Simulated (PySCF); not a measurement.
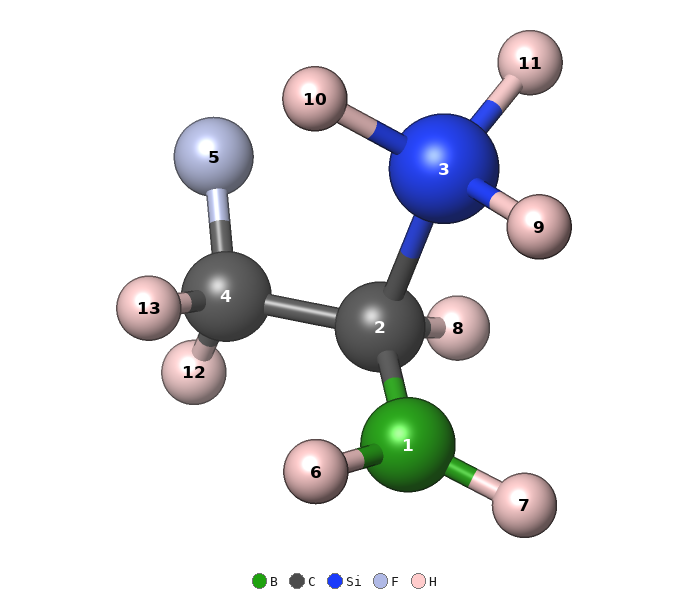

Numbered structure. The computed structure is the end point of a PBE0-D3(BJ)/def2-SVP optimisation. No frequency run is at hand to confirm it as a minimum.

List the bonds and their lengths.

| bond | length (Å) | order |
| --- | --- | --- |
| B1–C2 | 1.536 | single |
| B1–H6 | 1.213 | single |
| B1–H7 | 1.208 | single |
| C2–Si3 | 1.936 | single |
| C2–C4 | 1.509 | single |
| C2–H8 | 1.102 | single |
| Si3–H9 | 1.498 | single |
| Si3–H10 | 1.488 | single |
| Si3–H11 | 1.489 | single |
| C4–F5 | 1.382 | single |
| C4–H12 | 1.103 | single |
| C4–H13 | 1.103 | single |

Time and hardware: the PBE0-D3(BJ)/def2-SVP geometry optimisation behind this (13 atoms in its input) took 60 s of wall time on one thread of Arm Neoverse V1, with a peak memory of 0.49 GiB. The host was shared with other jobs.
